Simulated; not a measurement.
**Geometry relaxation of Si2NH7OF2 (part 2 of 2)**

The same run, continued: Si2NH7OF2; RKS PBE0-D4/def2-TZVP. The geometry is a transition state displaced along its imaginary mode. The reaction was set up to form Si1–N8 and O2–H7 and to break Si1–O2 and H7–N8 (atoms counted from 1 in the order of the input); sticks are drawn by distance alone.

### Trajectory as extended XYZ, continued
```
13
Properties=species:S:1:pos:R:3:forces:R:3 step=11 energy=-24834.92724
Si   -0.4136    0.9345    0.2172   -0.3413   0.2131   0.2103
O     0.0509   -0.5401   -0.4754    0.0012   0.1059  -0.0310
Si   -0.7991   -1.8426   -0.9909   -0.0343   0.0096  -0.0370
F    -0.2372    2.5692    0.4897    0.0333  -0.3939  -0.2102
F    -0.9638    0.4635    1.6619    0.0864   0.1171  -0.2509
H    -1.5182    1.1907   -0.7671    0.1522  -0.0915   0.2517
H     1.9893    0.1282    0.4842    0.0046  -0.0372  -0.0091
N     1.5134    0.9848    0.7408    0.0426   0.0875   0.1075
H    -2.1491   -1.4526   -1.4901    0.0650  -0.0250   0.0250
H    -0.0362   -2.4920   -2.0884   -0.0009   0.0087  -0.0143
H    -0.9552   -2.8258    0.1176   -0.0083   0.0472  -0.0330
H     1.5276    1.0919    1.7514    0.0114  -0.0057  -0.0017
H     1.9913    1.7902    0.3493   -0.0119  -0.0358  -0.0073
13
Properties=species:S:1:pos:R:3:forces:R:3 step=12 energy=-24834.95702
Si   -0.4123    0.9184    0.2224   -0.5647   0.3386   0.3486
O     0.0594   -0.5497   -0.4631    0.0760   0.1139  -0.0848
Si   -0.7929   -1.8376   -1.0167   -0.1702   0.0804  -0.0069
F    -0.2201    2.5705    0.3829    0.0063  -0.6333  -0.2937
F    -0.9040    0.5032    1.7093    0.1027   0.1213  -0.3386
H    -1.6127    1.0930   -0.6820    0.3252  -0.0115   0.3416
H     1.9968    0.1162    0.5492   -0.0614   0.0773   0.0090
N     1.5184    0.9870    0.7611    0.1243   0.0065   0.1626
H    -2.1324   -1.4294   -1.5287    0.0734  -0.0025  -0.0017
H    -0.0258   -2.4691   -2.1217    0.0238  -0.0243   0.0467
H    -1.0061   -2.8141    0.0887    0.0799   0.0055  -0.0771
H     1.5308    1.1414    1.7679   -0.0034  -0.0105  -0.1143
H     2.0010    1.7701    0.3309   -0.0121  -0.0614   0.0085
13
Properties=species:S:1:pos:R:3:forces:R:3 step=13 energy=-24835.01836
Si   -0.4320    0.9069    0.2299   -0.4613   0.6139   0.2174
O     0.0642   -0.5352   -0.4798   -0.0865   0.3418  -0.0248
Si   -0.8104   -1.8056   -1.0435    0.2815  -0.2604  -0.0573
F    -0.1853    2.5616    0.2012   -0.0530  -0.9298  -0.2218
F    -0.8561    0.5648    1.7562    0.1015   0.1003  -0.3447
H    -1.7356    1.0252   -0.5462    0.4574  -0.0515   0.3638
H     1.9746    0.0825    0.6154   -0.0600   0.1663   0.0517
N     1.5206    0.9753    0.7936    0.0749   0.0243   0.1182
H    -2.1309   -1.3787   -1.5701   -0.0160  -0.0408   0.0361
H    -0.0114   -2.4666   -2.1085   -0.0502   0.0986  -0.1109
H    -0.9472   -2.8271    0.0314   -0.1707   0.1124   0.0297
H     1.5263    1.1692    1.7929    0.0518  -0.0263  -0.1201
H     2.0231    1.7275    0.3277   -0.0694  -0.1488   0.0628
13
Properties=species:S:1:pos:R:3:forces:R:3 step=14 energy=-24835.13818
Si   -0.4514    0.9005    0.2275   -0.3057   0.6015   0.0053
O     0.0707   -0.4821   -0.5544   -0.1156   0.1651  -0.0074
Si   -0.7909   -1.7867   -1.0757    0.1892  -0.0508  -0.0011
F    -0.1538    2.5153    0.0092   -0.0187  -0.8155  -0.0975
F    -0.8300    0.6156    1.7736    0.0992   0.0188  -0.1590
H    -1.8157    0.9713   -0.4095    0.2702  -0.0392   0.2082
H     1.9498    0.0504    0.7061   -0.0389   0.1081   0.0343
N     1.5137    0.9575    0.8429    0.0671   0.0597   0.0731
H    -2.1407   -1.3962   -1.5499   -0.0184  -0.0250  -0.0096
H    -0.0205   -2.4316   -2.1690   -0.0229   0.0575  -0.0596
H    -0.8989   -2.7772    0.0298   -0.0753   0.0514   0.0030
H     1.5298    1.1945    1.8303    0.0366  -0.0078  -0.0420
H     2.0380    1.6686    0.3393   -0.0667  -0.1238   0.0522
13
Properties=species:S:1:pos:R:3:forces:R:3 step=15 energy=-24835.23330
Si   -0.4975    0.8969    0.2462    0.1077   0.2553   0.0557
O     0.0379   -0.4329   -0.5889   -0.1800   0.0628  -0.0156
Si   -0.7785   -1.7649   -1.1103    0.1141  -0.0173  -0.0263
F    -0.1271    2.4289   -0.1596   -0.0871  -0.3015  -0.0645
F    -0.7769    0.6573    1.8181   -0.0402   0.0102  -0.0168
H    -1.9089    0.9471   -0.2356    0.0773  -0.0469   0.0564
H     1.9166    0.0163    0.8144   -0.0200   0.0865   0.0687
N     1.5148    0.9458    0.8797    0.0879   0.0599  -0.0272
H    -2.1289   -1.4232   -1.6207   -0.0096   0.0030  -0.0070
H     0.0312   -2.3866   -2.1868   -0.0097   0.0100  -0.0340
H    -0.9010   -2.7363    0.0092   -0.0337   0.0094  -0.0091
H     1.5653    1.2724    1.8392    0.0384  -0.0350  -0.0502
H     2.0530    1.5791    0.2950   -0.0450  -0.0964   0.0699
13
Properties=species:S:1:pos:R:3:forces:R:3 step=16 energy=-24835.22383 accepted=F
Si   -0.4709    0.8597    0.2801   -0.6715   0.2992  -0.0429
O    -0.0211   -0.4764   -0.5681    0.5514   0.0281   0.2259
Si   -0.8127   -1.7855   -1.1648   -0.0701   0.0017   0.0017
F    -0.1216    2.3154   -0.3242    0.0845   0.0395  -0.0456
F    -0.7157    0.7133    1.8709    0.1005  -0.0531   0.0656
H    -1.9154    0.8758   -0.1026    0.0288   0.0374   0.0609
H     1.9183    0.0746    0.9547    0.1401  -0.0230   0.0230
N     1.5437    1.0152    0.9319   -0.1216  -0.3475  -0.1490
H    -2.1487   -1.4181   -1.7014    0.0349   0.0042  -0.0023
H     0.0176   -2.3684   -2.2495    0.0076   0.0257   0.0218
H    -0.9877   -2.7937   -0.0850    0.0177  -0.0008  -0.0289
H     1.6176    1.4125    1.8625   -0.1200  -0.0001  -0.0653
H     2.0966    1.5755    0.2955    0.0179  -0.0113  -0.0649
13
Properties=species:S:1:pos:R:3:forces:R:3 step=17 energy=-24835.25418
Si   -0.5075    0.8959    0.2663   -0.0125   0.0778  -0.0720
O     0.0166   -0.4242   -0.5779   -0.0305  -0.1212  -0.0420
Si   -0.7719   -1.7596   -1.1280   -0.0394   0.0432   0.0108
F    -0.1337    2.3858   -0.2468    0.0046  -0.1511   0.0546
F    -0.7653    0.6926    1.8479    0.0479   0.0511  -0.0153
H    -1.9322    0.9192   -0.1683    0.0189   0.0035   0.0517
H     1.9236    0.0153    0.8742   -0.0647   0.0430   0.0084
N     1.5211    0.9462    0.8906    0.0241   0.0663   0.0509
H    -2.1211   -1.4183   -1.6449    0.0053  -0.0045  -0.0263
H     0.0431   -2.3666   -2.2091    0.0231   0.0252  -0.0019
H    -0.9185   -2.7404   -0.0196    0.0170  -0.0097  -0.0163
H     1.5788    1.3092    1.8362    0.0385   0.0166  -0.0384
H     2.0670    1.5450    0.2794   -0.0323  -0.0400   0.0357
13
Properties=species:S:1:pos:R:3:forces:R:3 step=18 energy=-24835.26804
Si   -0.5010    0.8855    0.2911   -0.0106   0.0541  -0.0060
O     0.0081   -0.4511   -0.5383   -0.0224  -0.0625   0.0002
Si   -0.7763   -1.7629   -1.1454    0.0007   0.0323   0.0069
F    -0.1308    2.3555   -0.2786   -0.0209  -0.0947   0.0404
F    -0.7384    0.7267    1.8845    0.0309   0.0333  -0.0628
H    -1.9334    0.9027   -0.1097   -0.0134  -0.0051   0.0179
H     1.8952    0.0166    0.9578   -0.0555   0.1050   0.0112
N     1.5147    0.9562    0.8936    0.1025   0.0309   0.0662
H    -2.1119   -1.4033   -1.6836   -0.0015   0.0075  -0.0171
H     0.0621   -2.3369   -2.2276    0.0098   0.0200   0.0023
H    -0.9454   -2.7778   -0.0724    0.0053  -0.0132  -0.0101
H     1.5901    1.4031    1.8035    0.0243  -0.0348  -0.1162
H     2.0670    1.4856    0.2251   -0.0493  -0.0728   0.0670
13
Properties=species:S:1:pos:R:3:forces:R:3 step=19 energy=-24835.27665
Si   -0.5010    0.8729    0.3250   -0.0741  -0.1133  -0.0886
O    -0.0032   -0.4869   -0.4758   -0.0281  -0.0492   0.0421
Si   -0.7777   -1.7664   -1.1610    0.0309   0.0815  -0.0380
F    -0.1457    2.3123   -0.3096    0.0174   0.1056  -0.0408
F    -0.7092    0.7765    1.9221   -0.0173  -0.0008   0.1292
H    -1.9435    0.8718   -0.0395   -0.0149  -0.0139  -0.0129
H     1.8564    0.0235    1.0797   -0.0725   0.3192  -0.0371
N     1.5113    0.9664    0.8963    0.3660   0.0959   0.0608
H    -2.0900   -1.3711   -1.7343    0.0044  -0.0043   0.0228
H     0.0932   -2.2812   -2.2505   -0.0126  -0.0133   0.0492
H    -0.9867   -2.8325   -0.1427    0.0196   0.0286  -0.0450
H     1.6246    1.5313    1.7422   -0.0250  -0.2271  -0.3569
H     2.0716    1.3833    0.1483   -0.1938  -0.2089   0.3152
13
Properties=species:S:1:pos:R:3:forces:R:3 step=20 energy=-24835.29414
Si   -0.5154    0.8550    0.3561    0.0691   0.0052   0.0586
O    -0.0153   -0.5326   -0.3880    0.0108   0.0708  -0.0111
Si   -0.7725   -1.7530   -1.1781   -0.0576  -0.1237  -0.0227
F    -0.1603    2.2776   -0.3256   -0.0448  -0.0247   0.0076
F    -0.6956    0.8209    1.9628   -0.0083   0.0174  -0.0458
H    -1.9596    0.8351    0.0017   -0.0043   0.0055   0.0003
H     1.8431    0.0622    1.2094    0.0109  -0.0133   0.0210
N     1.5183    0.9666    0.8906   -0.0969  -0.0283   0.0020
H    -2.0711   -1.3216   -1.7555    0.0180   0.0194  -0.0089
H     0.1247   -2.2258   -2.2633   -0.0008   0.0254  -0.0019
H    -1.0122   -2.8742   -0.2330   -0.0026  -0.0156  -0.0040
H     1.6462    1.6423    1.6333    0.0573   0.0537   0.0229
H     2.0698    1.2473    0.0897    0.0491   0.0083  -0.0180
13
Properties=species:S:1:pos:R:3:forces:R:3 step=21 energy=-24835.28890 accepted=F
Si   -0.4812    0.8449    0.3763   -0.6549  -0.0103  -0.1846
O    -0.0056   -0.5420   -0.3848    0.0839  -0.1890  -0.0186
Si   -0.7778   -1.7579   -1.1844    0.0397   0.1598   0.0461
F    -0.1795    2.2704   -0.3238    0.1201   0.0467   0.0057
F    -0.6878    0.8213    1.9783    0.0954  -0.0013   0.1074
H    -1.9428    0.8081    0.0253    0.1922   0.0039   0.0575
H     1.8134    0.0991    1.2973    0.0066  -0.0429   0.0218
N     1.5028    0.9736    0.8918    0.0877   0.0327   0.0236
H    -2.0604   -1.2930   -1.7707   -0.0101  -0.0217   0.0313
H     0.1201   -2.2013   -2.2773    0.0338  -0.0455  -0.0232
H    -1.0292   -2.9014   -0.2636    0.0140   0.0691  -0.0252
H     1.6623    1.7153    1.5648   -0.0264   0.0150   0.0019
H     2.0655    1.1628    0.0708    0.0179  -0.0163  -0.0438
13
Properties=species:S:1:pos:R:3:forces:R:3 step=22 energy=-24835.29768
Si   -0.5141    0.8503    0.3635   -0.0213   0.0111   0.0068
O    -0.0180   -0.5390   -0.3817    0.0135   0.0263   0.0117
Si   -0.7743   -1.7570   -1.1824   -0.0063   0.0026  -0.0129
F    -0.1722    2.2708   -0.3284   -0.0022  -0.0171   0.0065
F    -0.6900    0.8267    1.9699   -0.0071   0.0027  -0.0079
H    -1.9617    0.8268    0.0157    0.0159  -0.0074   0.0098
H     1.8302    0.0758    1.2531   -0.0046   0.0397  -0.0009
N     1.5163    0.9702    0.8927    0.0202  -0.0019  -0.0040
H    -2.0652   -1.3104   -1.7646   -0.0014  -0.0045   0.0040
H     0.1276   -2.2100   -2.2717    0.0014  -0.0046   0.0050
H    -1.0174   -2.8880   -0.2492   -0.0008  -0.0008  -0.0130
H     1.6638    1.6788    1.6039    0.0025  -0.0233  -0.0428
H     2.0750    1.2050    0.0793   -0.0098  -0.0228   0.0377
13
Properties=species:S:1:pos:R:3:forces:R:3 step=23 energy=-24835.29888
Si   -0.5122    0.8424    0.3802   -0.0951   0.0392   0.0089
O    -0.0196   -0.5532   -0.3537    0.0001  -0.0599  -0.0482
Si   -0.7718   -1.7512   -1.1918    0.0055   0.0146   0.0386
F    -0.1826    2.2587   -0.3280    0.0041  -0.0263   0.0082
F    -0.6831    0.8389    1.9879    0.0157   0.0015  -0.0154
H    -1.9634    0.8079    0.0405    0.0397   0.0022   0.0129
H     1.8118    0.1049    1.3365   -0.0432   0.2045  -0.0929
N     1.5134    0.9705    0.8904    0.1773   0.0289   0.0629
H    -2.0576   -1.2898   -1.7740    0.0057   0.0037   0.0017
H     0.1390   -2.1822   -2.2822    0.0065   0.0042  -0.0035
H    -1.0270   -2.9077   -0.2921    0.0082   0.0242  -0.0109
H     1.6779    1.7448    1.5329   -0.0182  -0.1917  -0.1644
H     2.0753    1.1158    0.0532   -0.1063  -0.0450   0.2022
13
Properties=species:S:1:pos:R:3:forces:R:3 step=24 energy=-24835.30120
Si   -0.5153    0.8424    0.3789   -0.0430   0.0150   0.0170
O    -0.0199   -0.5508   -0.3587   -0.0012  -0.0122  -0.0195
Si   -0.7722   -1.7504   -1.1925    0.0111   0.0081   0.0123
F    -0.1844    2.2595   -0.3259    0.0056  -0.0253   0.0094
F    -0.6830    0.8343    1.9868    0.0076   0.0037  -0.0168
H    -1.9652    0.8084    0.0411    0.0169   0.0000   0.0061
H     1.8115    0.1112    1.3444   -0.0144   0.0618  -0.0251
N     1.5145    0.9694    0.8915    0.0462   0.0147   0.0161
H    -2.0587   -1.2905   -1.7738    0.0006  -0.0011   0.0034
H     0.1379   -2.1807   -2.2841    0.0015  -0.0008  -0.0021
H    -1.0221   -2.9043   -0.2892   -0.0005   0.0101  -0.0085
H     1.6805    1.7460    1.5244   -0.0027  -0.0549  -0.0522
H     2.0764    1.1052    0.0573   -0.0279  -0.0190   0.0598
13
Properties=species:S:1:pos:R:3:forces:R:3 step=25 energy=-24835.30240
Si   -0.5205    0.8406    0.3845   -0.0050   0.0108   0.0004
O    -0.0235   -0.5482   -0.3597    0.0041  -0.0055  -0.0016
Si   -0.7699   -1.7471   -1.1980   -0.0032   0.0005  -0.0047
F    -0.1896    2.2557   -0.3218    0.0002  -0.0030   0.0019
F    -0.6800    0.8328    1.9923    0.0022   0.0000   0.0004
H    -1.9710    0.8058    0.0535    0.0033  -0.0022   0.0023
H     1.8030    0.1299    1.3835   -0.0021   0.0045   0.0024
N     1.5150    0.9682    0.8922   -0.0001  -0.0028   0.0000
H    -2.0577   -1.2899   -1.7786    0.0011   0.0008   0.0005
H     0.1425   -2.1711   -2.2903    0.0011   0.0011  -0.0001
H    -1.0184   -2.9043   -0.2998    0.0008  -0.0011   0.0006
H     1.6916    1.7695    1.4877    0.0005   0.0022  -0.0029
H     2.0785    1.0580    0.0545   -0.0029  -0.0053   0.0008
13
Properties=species:S:1:pos:R:3:forces:R:3 step=26 energy=-24835.30267
Si   -0.5230    0.8385    0.3913    0.0022  -0.0038  -0.0092
O    -0.0264   -0.5476   -0.3578    0.0034  -0.0098   0.0066
Si   -0.7686   -1.7435   -1.2037    0.0084   0.0015  -0.0083
F    -0.1955    2.2518   -0.3189    0.0018   0.0103  -0.0012
F    -0.6750    0.8331    1.9994   -0.0086  -0.0007   0.0182
H    -1.9749    0.8001    0.0683   -0.0006   0.0016  -0.0002
H     1.7919    0.1513    1.4301   -0.0145   0.0505  -0.0314
N     1.5137    0.9661    0.8929    0.0554   0.0118   0.0036
H    -2.0556   -1.2846   -1.7850   -0.0026  -0.0050   0.0055
H     0.1473   -2.1574   -2.2969   -0.0009  -0.0019  -0.0018
H    -1.0129   -2.9075   -0.3128   -0.0062   0.0034  -0.0026
H     1.7023    1.7977    1.4440   -0.0079  -0.0548  -0.0354
H     2.0768    1.0017    0.0493   -0.0299  -0.0029   0.0562
13
Properties=species:S:1:pos:R:3:forces:R:3 step=27 energy=-24835.30280
Si   -0.5230    0.8379    0.3916    0.0046  -0.0018  -0.0105
O    -0.0254   -0.5483   -0.3573    0.0061  -0.0048   0.0051
Si   -0.7670   -1.7432   -1.2050   -0.0177  -0.0031   0.0054
F    -0.1947    2.2515   -0.3176   -0.0029   0.0119  -0.0032
F    -0.6775    0.8317    1.9997    0.0068  -0.0010   0.0056
H    -1.9744    0.8000    0.0670   -0.0027  -0.0001  -0.0021
H     1.7912    0.1551    1.4330   -0.0013   0.0106  -0.0055
N     1.5145    0.9671    0.8930    0.0102  -0.0011   0.0054
H    -2.0574   -1.2867   -1.7805    0.0042   0.0055  -0.0080
H     0.1472   -2.1568   -2.3000   -0.0018   0.0024   0.0021
H    -1.0154   -2.9069   -0.3152    0.0097  -0.0050   0.0006
H     1.7036    1.7996    1.4405   -0.0035  -0.0123  -0.0080
H     2.0784    0.9989    0.0510   -0.0115  -0.0011   0.0132
13
Properties=species:S:1:pos:R:3:forces:R:3 step=28 energy=-24835.30290
Si   -0.5219    0.8372    0.3915    0.0018   0.0007   0.0013
O    -0.0251   -0.5527   -0.3514    0.0007   0.0014   0.0015
Si   -0.7683   -1.7435   -1.2039   -0.0003  -0.0031  -0.0015
F    -0.1940    2.2500   -0.3207   -0.0003  -0.0007  -0.0001
F    -0.6770    0.8353    1.9998    0.0004   0.0005  -0.0007
H    -1.9731    0.7988    0.0654   -0.0004   0.0003  -0.0002
H     1.7905    0.1570    1.4359   -0.0002   0.0002   0.0002
N     1.5140    0.9671    0.8934   -0.0010   0.0001  -0.0007
H    -2.0575   -1.2827   -1.7783   -0.0003   0.0003   0.0002
H     0.1447   -2.1518   -2.3018    0.0000   0.0012  -0.0001
H    -1.0124   -2.9122   -0.3194   -0.0002  -0.0001  -0.0002
H     1.7025    1.8012    1.4380   -0.0002  -0.0004  -0.0005
H     2.0775    0.9962    0.0515    0.0000  -0.0003   0.0007
```

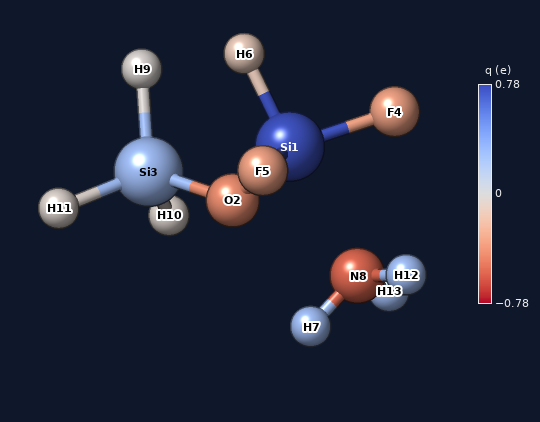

Figure 1. Mulliken charges, as the colour of each atom (ball-and-stick view, seen at a tilt; atoms are numbered from 1 in the order of the input; Mulliken charges depend strongly on the basis). By element: Si +0.28 to +0.74, O −0.41, F −0.33, H −0.12 to +0.27 and N −0.54 e.

This output came from the following input.

### Input
```yaml
crystal:
  periodic: [false, false, false]
  atoms:
    - {symbol: Si, position_ang: [-0.433949, 1.182493, 0.287547]}
    - {symbol: O, position_ang: [0.032680, -0.392933, -0.635859]}
    - {symbol: Si, position_ang: [-0.647144, -1.858447, -0.865821]}
    - {symbol: F, position_ang: [-0.436250, 2.580099, 1.162286]}
    - {symbol: F, position_ang: [-1.341440, 0.357833, 1.313852]}
    - {symbol: H, position_ang: [-0.882630, 1.784219, -0.965003]}
    - {symbol: H, position_ang: [1.267304, 0.092908, 0.083897]}
    - {symbol: N, position_ang: [1.397848, 0.884616, 0.609096]}
    - {symbol: H, position_ang: [-2.072072, -1.684198, -1.248262]}
    - {symbol: H, position_ang: [0.060518, -2.610664, -1.945268]}
    - {symbol: H, position_ang: [-0.578190, -2.700822, 0.368911]}
    - {symbol: H, position_ang: [1.612880, 0.767982, 1.597307]}
    - {symbol: H, position_ang: [2.020445, 1.596815, 0.237417]}
basis:
  gaussian: {orbitals: def2-TZVP}
hamiltonian: {xc: pbe0, dispersion: d4}
relax: {f_tol: 0.005, max_steps: 200}
```

Command:
```bash
dft run in.yaml --threads 4 --pin off --events-out ev --progress --plain --max-ram 46080MiB --backend cuda --devices 0, --max-vram 37GiB
```

### Summary

```json
{"quantity": "outcome", "value": "converged"}
{"quantity": "total energy", "value": "−24835.3029 eV"}
{"quantity": "mean-field energy", "value": "−24835.0597 eV"}
{"quantity": "dispersion energy", "value": "−0.2433 eV"}
{"quantity": "SCF solution under orbital rotations", "value": "stable"}
{"quantity": "largest force (length of the vector) at the end", "value": "0.003 eV/Å"}
{"quantity": "dipole moment", "value": "4.37 D"}
{"quantity": "hardware", "value": "4 CPU threads and a GPU, shared host"}
{"quantity": "wall time", "value": "34 s (CPU time 57 s)"}
{"quantity": "peak memory", "value": "0.93 GiB"}
```

Hardware used: one NVIDIA H100 GPU, with 4 threads of AMD EPYC 7R13. The machine and GPU were shared with other jobs. The program was a development build.
